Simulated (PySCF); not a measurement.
# C₉H₁₄Ge: NMR shieldings

Aim: compute the NMR shieldings of C₉H₁₄Ge (`[CH3][Ge]([CH3])([CH3])[c]1ccccc1`).

Programs: PySCF 2.14.0, with routines of our own; each step states its level. All values are computed. Atoms count from 0.

## Step 1: The system as given

24 atoms, charge 0, multiplicity 1; geometry from: GFN2-xTB.

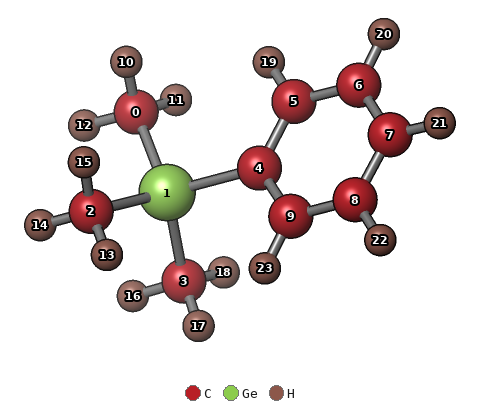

The starting geometry (carbon red, germanium green, hydrogen brown).

## Step 2: Geometry optimisation at PBE0-D3(BJ)/def2-SVP

What the job is given:

```
{"job": {"xc": "PBE0", "basis": "def2-SVP", "d3": "d3bj", "grid": 1, "maxiter": 30, "shake": 0.01, "kind": "geom"}, "charge": 0, "multiplicity": 1}
C     -2.225140     1.408700     0.571860
Ge    -1.264030    -0.140620    -0.148070
C     -1.847770    -1.778770     0.814810
C     -1.613710    -0.339950    -2.089470
C      0.688510     0.098660     0.084320
C      1.216520     1.248100     0.685420
C      2.596090     1.392070     0.847290
C      3.463150     0.407020     0.407700
C      2.933460    -0.734710    -0.160690
C      1.566160    -0.884600    -0.325460
H     -2.062780     1.565090     1.637410
H     -1.954250     2.346350     0.056380
H     -3.342780     1.304040     0.425020
H     -1.325330    -2.649120     0.451740
H     -2.899660    -1.950230     0.709420
H     -1.608460    -1.673460     1.890790
H     -2.709770    -0.467120    -2.253960
H     -1.136160    -1.196390    -2.491610
H     -1.328790     0.530970    -2.632250
H      0.526560     2.028750     1.034000
H      2.964390     2.288260     1.300800
H      4.522560     0.496480     0.526290
H      3.610560    -1.507230    -0.542100
H      1.166350    -1.772690    -0.805460
```

The run is started by

```bash
$ OMP_NUM_THREADS=1 python heavy_run.py task.json out
```

The driver reads the jobs from task.json and runs them one after another.

Output:

```text
step   0  E = -2427.22954592  max force = 0.034543
step   1  E = -2427.23594597  max force = 0.006017
step   2  E = -2427.23645883  max force = 0.002487
step   3  E = -2427.23646705  max force = 0.004422
step   4  E = -2427.23669732  max force = 0.001461
step   5  E = -2427.23671456  max force = 0.001143
step   6  E = -2427.23674039  max force = 0.000293
step   7  E = -2427.23674621  max force = 0.000752
step   8  E = -2427.23675868  max force = 0.000328
optimisation converged
```

Run time: 5.5 min. Hardware: 1 thread of Arm Neoverse V1, shared host; peak memory 1.3 GiB.

The steps of the relaxation:

```csv
step,energy from step 0 (eV),largest force component (eV/Å)
0,0.0000,1.7763
1,-0.1742,0.3094
2,-0.1881,0.1279
3,-0.1883,0.2274
4,-0.1946,0.0751
5,-0.1951,0.0588
6,-0.1958,0.0151
7,-0.1959,0.0387
8,-0.1963,0.0169
```

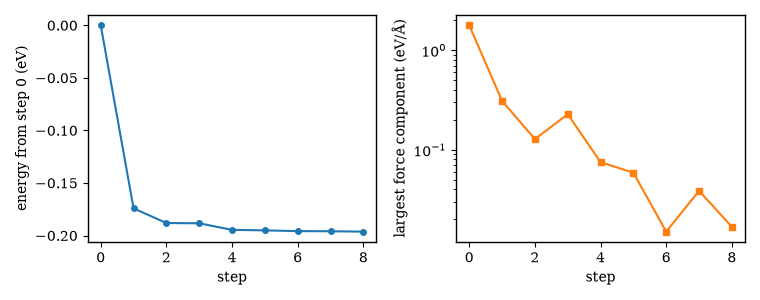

Energy and force, step by step.

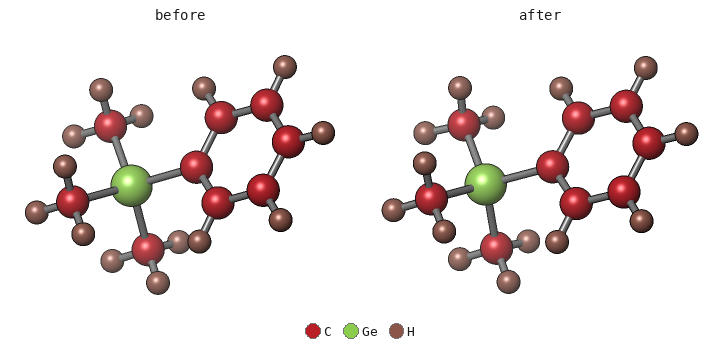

Before and after, at one scale.

Distances of close pairs at the start and the end, largest changes first:

```
  bond  before (Å)  after (Å)  change (Å)
C3–H17       1.060      1.100      +0.040
C3–H18       1.065      1.100      +0.035
Ge1–C2       1.988      1.956      -0.032
C0–H12       1.132      1.100      -0.032
C2–H14       1.071      1.100      +0.029
Ge1–C3       1.983      1.956      -0.026
Ge1–C4       1.981      1.957      -0.024
C6–H20       1.070      1.093      +0.023
```

The end geometry stands in the next job.

```
                         at the end point                value
rotational constants (GHz, main isotopes)  1.934, 0.623, 0.562
                        dipole moment (D)                 0.27
```

## Step 3: NMR shieldings: PBE/pcSseg-1 Ge:us-x2c-TZVPall-2c (PBE), spin–orbit

What the job is given:

```
{"job": {"kind": "hnmr", "xc": "PBE", "basis": {"default": "pcSseg-1", "Ge": "us-x2c-TZVPall-2c"}, "rel": "so"}, "charge": 0, "multiplicity": 1}
C     -2.236142     1.335964     0.667762
Ge    -1.273520    -0.193625    -0.074838
C     -1.707636    -1.819138     0.921941
C     -1.743293    -0.440340    -1.957766
C      0.652229     0.127985     0.054112
C      1.171684     1.309757     0.598092
C      2.548354     1.522811     0.679518
C      3.432734     0.551210     0.214981
C      2.934826    -0.632037    -0.330843
C      1.558340    -0.836915    -0.408939
H     -1.936291     1.522353     1.709969
H     -2.040315     2.245711     0.080656
H     -3.319614     1.145487     0.653421
H     -1.141590    -2.676104     0.527209
H     -2.780820    -2.049749     0.843884
H     -1.451536    -1.700065     1.985102
H     -2.823934    -0.614476    -2.072502
H     -1.209181    -1.305582    -2.378090
H     -1.468054     0.449622    -2.542600
H      0.493280     2.084072     0.967942
H      2.932082     2.452439     1.107747
H      4.511368     0.715115     0.277812
H      3.623131    -1.398200    -0.697303
H      1.187225    -1.772241    -0.840749
```

Level: PBE/pcSseg-1 Ge:us-x2c-TZVPall-2c GIAO NMR shielding, X2C with spin-orbit coupling, screened-nuclear two-electron part, Gaussian nuclei, gas phase.

Output:

```text
spin-free SCF
coarse grid: 88648 points
cycle   1  E = -2449.3368801830  dE =  7.780e-01  |g| = 1.029e+00  |ddm| = 4.877e+00
cycle   2  E = -2449.0580174235  dE =  2.789e-01  |g| = 1.578e+00  |ddm| = 2.104e+00
cycle   3  E = -2449.5459167741  dE = -4.879e-01  |g| = 7.078e-02  |ddm| = 1.361e+00
cycle   4  E = -2449.5453450363  dE =  5.717e-04  |g| = 7.876e-02  |ddm| = 1.368e-01
cycle   5  E = -2449.5469727624  dE = -1.628e-03  |g| = 2.223e-02  |ddm| = 9.342e-02
cycle   6  E = -2449.5471059571  dE = -1.332e-04  |g| = 6.450e-03  |ddm| = 2.972e-02
cycle   7  E = -2449.5471139719  dE = -8.015e-06  |g| = 5.991e-04  |ddm| = 6.373e-03
final grid: 189120 points
cycle   8  E = -2449.5471080639  dE = -1.493e-07  |g| = 8.244e-04  |ddm| = 5.174e-03
cycle   9  E = -2449.5471077774  dE =  2.865e-07  |g| = 1.336e-03  |ddm| = 2.006e-03
cycle  10  E = -2449.5471082338  dE = -4.564e-07  |g| = 2.064e-04  |ddm| = 1.260e-03
cycle  11  E = -2449.5471082430  dE = -9.204e-09  |g| = 7.220e-05  |ddm| = 2.659e-04
converged SCF energy = -2449.5471082430
two-component SCF
cycle   1  E = -2449.5103946246  dE = -2.450e+03  |FDS-SDF| = 5.399e+00
cycle   2  E = -2449.5886295052  dE = -7.823e-02  |FDS-SDF| = 5.627e-03
cycle   3  E = -2449.5886295208  dE = -1.559e-08  |FDS-SDF| = 8.316e-04
cycle   4  E = -2449.5886291909  dE =  3.298e-07  |FDS-SDF| = 1.231e-03
cycle   5  E = -2449.5886296017  dE = -4.107e-07  |FDS-SDF| = 1.559e-04
cycle   6  E = -2449.5886296067  dE = -5.040e-09  |FDS-SDF| = 2.411e-05
converged, E = -2449.5886296067

Field gradients (au) and densities at the nuclei (bohr^-3)
atom        Vxx        Vyy        Vzz        centre      nuclear mean
  0 C      0.0128     0.0147    -0.0275        114.355        114.355
  1 Ge    -0.0719    -0.0777     0.1497      28315.877      28301.084
  2 C      0.0068     0.0150    -0.0218        114.360        114.360
  3 C      0.0064     0.0149    -0.0213        114.360        114.360
  4 C     -0.1560    -0.1666     0.3226        114.551        114.551
  5 C     -0.1226    -0.1728     0.2954        114.532        114.532
  6 C     -0.1113    -0.1821     0.2935        114.526        114.526
  7 C     -0.1142    -0.1813     0.2955        114.522        114.521
  8 C     -0.1114    -0.1818     0.2932        114.525        114.525
  9 C     -0.1124    -0.1762     0.2886        114.532        114.531
 10 H     -0.1448    -0.1541     0.2990          0.376          0.376
 11 H     -0.1450    -0.1541     0.2991          0.376          0.376
 12 H     -0.1459    -0.1539     0.2999          0.376          0.376
 13 H     -0.1463    -0.1534     0.2997          0.376          0.376
 14 H     -0.1457    -0.1537     0.2994          0.376          0.376
 15 H     -0.1457    -0.1536     0.2994          0.375          0.375
 16 H     -0.1456    -0.1536     0.2992          0.376          0.376
 17 H     -0.1463    -0.1534     0.2997          0.376          0.376
 18 H     -0.1458    -0.1537     0.2995          0.375          0.375
 19 H     -0.1417    -0.1600     0.3017          0.388          0.388
 20 H     -0.1431    -0.1613     0.3044          0.386          0.386
 21 H     -0.1435    -0.1615     0.3050          0.386          0.386
 22 H     -0.1430    -0.1612     0.3042          0.386          0.386
 23 H     -0.1402    -0.1607     0.3008          0.388          0.388
without picture change
  1 Ge                           0.1545                     41248.659

Core orbital energies (eV)
atom   shell        mean    spread
  1 Ge 1s       -10949.342   0.000
  1 Ge 2s        -1370.433   0.000
  1 Ge 3s         -167.142   0.000
  1 Ge 2p1/2     -1218.739   0.000
  1 Ge 2p3/2     -1187.273   0.003
  1 Ge 3p1/2      -117.158   0.000
  1 Ge 3p3/2      -112.930   0.010
  1 Ge 3d3/2       -28.472   0.012
  1 Ge 3d5/2       -27.926   0.048

Shielding tensors (ppm)
atom      isotropic    diamagn.    paramagn.     s11        s22        s33       span
  0 C       183.10      251.05      -67.94     178.30     182.76     188.25       9.94
  1 Ge     1483.20     2658.07    -1174.87    1458.15    1466.09    1525.36      67.21
  2 C       179.37      251.10      -71.73     172.43     177.55     188.13      15.71
  3 C       179.27      251.09      -71.82     172.64     176.99     188.18      15.54
  4 C        31.90      254.02     -222.12     -51.02     -28.55     175.27     226.28
  5 C        44.46      254.25     -209.79     -68.10      37.28     164.21     232.31
  6 C        49.22      253.18     -203.96     -59.14      39.64     167.16     226.31
  7 C        48.79      253.77     -204.99     -57.97      35.28     169.06     227.03
  8 C        49.05      253.49     -204.44     -60.06      39.82     167.38     227.45
  9 C        43.51      255.08     -211.57     -69.27      36.08     163.72     232.98
 10 H        30.54       31.68       -1.14      25.94      27.66      38.01      12.07
 11 H        30.59       31.49       -0.90      26.27      27.40      38.10      11.83
 12 H        30.73       28.84        1.89      25.48      28.50      38.21      12.72
 13 H        30.64       31.81       -1.17      25.31      28.76      37.85      12.54
 14 H        30.83       28.81        2.03      26.04      27.96      38.50      12.45
 15 H        30.85       31.29       -0.45      26.26      28.26      38.01      11.75
 16 H        30.82       28.79        2.03      26.01      27.96      38.48      12.47
 17 H        30.64       31.74       -1.10      25.38      28.71      37.84      12.46
 18 H        30.87       31.37       -0.50      26.30      28.31      38.00      11.70
 19 H        23.75       35.51      -11.76      18.58      21.73      30.94      12.35
 20 H        23.88       30.11       -6.23      20.46      24.10      27.08       6.62
 21 H        23.88       28.47       -4.60      20.61      24.66      26.35       5.73
 22 H        23.85       30.28       -6.43      20.46      24.03      27.06       6.60
 23 H        23.72       35.53      -11.81      19.40      21.11      30.66      11.27
```

Run time: 2.5 min. Hardware: 1 thread of Arm Neoverse V1, shared host; peak memory 1.7 GiB.

Key values:

```csv
quantity,value
energy from spin-orbit coupling,-0.0415 Eh
```

## Step 4: NMR shieldings: KT2/pcSseg-1 Ge:us-x2c-TZVPall-2c (KT2), spin–orbit

The job, as its differences from that of step 3:

```diff
@@ -1,2 +1,2 @@
-{"job": {"kind": "hnmr", "xc": "PBE", "basis": {"default": "pcSseg-1", "Ge": "us-x2c-TZVPall-2c"}, "rel": "so"}, "charge": 0, "multiplicity": 1}
+{"job": {"kind": "hnmr", "xc": "KT2", "basis": {"default": "pcSseg-1", "Ge": "us-x2c-TZVPall-2c"}, "rel": "so"}, "charge": 0, "multiplicity": 1}
 C     -2.236142     1.335964     0.667762
```

Level: KT2/pcSseg-1 Ge:us-x2c-TZVPall-2c GIAO NMR shielding, X2C with spin-orbit coupling, screened-nuclear two-electron part, Gaussian nuclei, gas phase.

Output:

```text
spin-free SCF
coarse grid: 88648 points
cycle   1  E = -2465.2857146490  dE =  8.209e-01  |g| = 1.070e+00  |ddm| = 5.016e+00
cycle   2  E = -2465.1149080238  dE =  1.708e-01  |g| = 1.099e+00  |ddm| = 1.903e+00
cycle   3  E = -2465.4315205678  dE = -3.166e-01  |g| = 2.805e-01  |ddm| = 1.422e+00
cycle   4  E = -2465.4436306810  dE = -1.211e-02  |g| = 1.524e-01  |ddm| = 3.432e-01
cycle   5  E = -2465.4489096671  dE = -5.279e-03  |g| = 4.826e-02  |ddm| = 1.874e-01
cycle   6  E = -2465.4495407501  dE = -6.311e-04  |g| = 7.999e-03  |ddm| = 5.356e-02
cycle   7  E = -2465.4495490791  dE = -8.329e-06  |g| = 1.405e-03  |ddm| = 7.620e-03
final grid: 189120 points
cycle   8  E = -2465.4496062598  dE =  9.947e-08  |g| = 3.373e-03  |ddm| = 5.797e-03
cycle   9  E = -2465.4496039748  dE =  2.285e-06  |g| = 3.560e-03  |ddm| = 5.978e-03
cycle  10  E = -2465.4496057495  dE = -1.775e-06  |g| = 2.181e-03  |ddm| = 6.007e-03
cycle  11  E = -2465.4496068765  dE = -1.127e-06  |g| = 1.021e-03  |ddm| = 3.016e-03
cycle  12  E = -2465.4496071276  dE = -2.511e-07  |g| = 1.110e-04  |ddm| = 9.440e-04
cycle  13  E = -2465.4496071304  dE = -2.778e-09  |g| = 2.883e-05  |ddm| = 1.531e-04
converged SCF energy = -2465.4496071304
two-component SCF
cycle   1  E = -2465.4126880947  dE = -2.465e+03  |FDS-SDF| = 5.414e+00
cycle   2  E = -2465.4911855242  dE = -7.850e-02  |FDS-SDF| = 5.720e-03
cycle   3  E = -2465.4911855948  dE = -7.058e-08  |FDS-SDF| = 6.715e-04
cycle   4  E = -2465.4911855713  dE =  2.350e-08  |FDS-SDF| = 5.290e-04
cycle   5  E = -2465.4911856111  dE = -3.973e-08  |FDS-SDF| = 9.504e-05
cycle   6  E = -2465.4911856131  dE = -2.075e-09  |FDS-SDF| = 5.252e-05
converged, E = -2465.4911856131

Field gradients (au) and densities at the nuclei (bohr^-3)
atom        Vxx        Vyy        Vzz        centre      nuclear mean
  0 C      0.0096     0.0131    -0.0228        114.911        114.911
  1 Ge    -0.0887    -0.0930     0.1817      28601.216      28585.931
  2 C      0.0039     0.0136    -0.0175        114.916        114.916
  3 C      0.0035     0.0134    -0.0169        114.916        114.916
  4 C     -0.1557    -0.1680     0.3237        115.108        115.108
  5 C     -0.1249    -0.1735     0.2984        115.083        115.083
  6 C     -0.1152    -0.1806     0.2958        115.076        115.076
  7 C     -0.1186    -0.1804     0.2990        115.072        115.072
  8 C     -0.1153    -0.1805     0.2958        115.076        115.076
  9 C     -0.1158    -0.1766     0.2923        115.083        115.082
 10 H     -0.1444    -0.1543     0.2987          0.381          0.381
 11 H     -0.1445    -0.1543     0.2988          0.381          0.381
 12 H     -0.1454    -0.1540     0.2994          0.381          0.381
 13 H     -0.1458    -0.1536     0.2994          0.381          0.381
 14 H     -0.1451    -0.1538     0.2989          0.382          0.382
 15 H     -0.1451    -0.1537     0.2988          0.381          0.381
 16 H     -0.1450    -0.1537     0.2987          0.381          0.381
 17 H     -0.1458    -0.1536     0.2994          0.381          0.381
 18 H     -0.1452    -0.1538     0.2990          0.381          0.381
 19 H     -0.1417    -0.1596     0.3014          0.393          0.393
 20 H     -0.1426    -0.1609     0.3035          0.392          0.392
 21 H     -0.1430    -0.1611     0.3041          0.391          0.391
 22 H     -0.1425    -0.1608     0.3034          0.391          0.391
 23 H     -0.1402    -0.1603     0.3005          0.393          0.393
without picture change
  1 Ge                           0.1884                     41711.423

Core orbital energies (eV)
atom   shell        mean    spread
  1 Ge 1s       -10992.054   0.000
  1 Ge 2s        -1378.640   0.000
  1 Ge 3s         -169.593   0.000
  1 Ge 2p1/2     -1224.900   0.000
  1 Ge 2p3/2     -1193.289   0.003
  1 Ge 3p1/2      -118.816   0.000
  1 Ge 3p3/2      -114.578   0.011
  1 Ge 3d3/2       -29.221   0.013
  1 Ge 3d5/2       -28.668   0.048

Shielding tensors (ppm)
atom      isotropic    diamagn.    paramagn.     s11        s22        s33       span
  0 C       186.56      252.44      -65.89     181.99     186.38     191.31       9.32
  1 Ge     1552.27     2663.82    -1111.56    1526.59    1539.62    1590.59      64.01
  2 C       182.51      252.38      -69.88     175.82     180.99     190.71      14.89
  3 C       182.41      252.37      -69.96     176.01     180.45     190.76      14.75
  4 C        44.90      254.84     -209.94     -33.47      -8.41     176.60     210.07
  5 C        55.84      255.17     -199.33     -50.74      52.29     165.98     216.72
  6 C        60.51      254.10     -193.59     -41.73      53.93     169.32     211.05
  7 C        59.96      255.01     -195.06     -40.82      49.59     171.10     211.92
  8 C        60.27      254.43     -194.16     -42.81      54.06     169.55     212.36
  9 C        54.89      256.12     -201.23     -51.86      50.98     165.54     217.40
 10 H        30.52       31.91       -1.38      25.85      27.64      38.08      12.24
 11 H        30.57       31.71       -1.13      26.16      27.38      38.17      12.00
 12 H        30.71       28.77        1.94      25.41      28.41      38.31      12.90
 13 H        30.62       32.06       -1.44      25.27      28.72      37.88      12.62
 14 H        30.81       28.72        2.09      25.95      27.89      38.59      12.64
 15 H        30.80       31.50       -0.70      26.18      28.19      38.03      11.85
 16 H        30.80       28.71        2.09      25.92      27.89      38.58      12.66
 17 H        30.63       31.98       -1.36      25.34      28.66      37.88      12.54
 18 H        30.82       31.59       -0.77      26.21      28.23      38.02      11.80
 19 H        23.96       35.83      -11.88      18.61      22.52      30.73      12.12
 20 H        24.07       30.17       -6.09      20.50      24.81      26.91       6.41
 21 H        24.05       28.48       -4.43      20.64      25.42      26.09       5.44
 22 H        24.04       30.36       -6.32      20.50      24.72      26.90       6.40
 23 H        23.90       35.84      -11.93      19.40      21.88      30.43      11.04
```

Run time: 2.5 min. Hardware: 1 thread of Arm Neoverse V1, shared host; peak memory 1.7 GiB.

In short:

| quantity | value |
| --- | --- |
| energy from spin-orbit coupling | -0.0416 Eh |

[end of part 1 of 2]
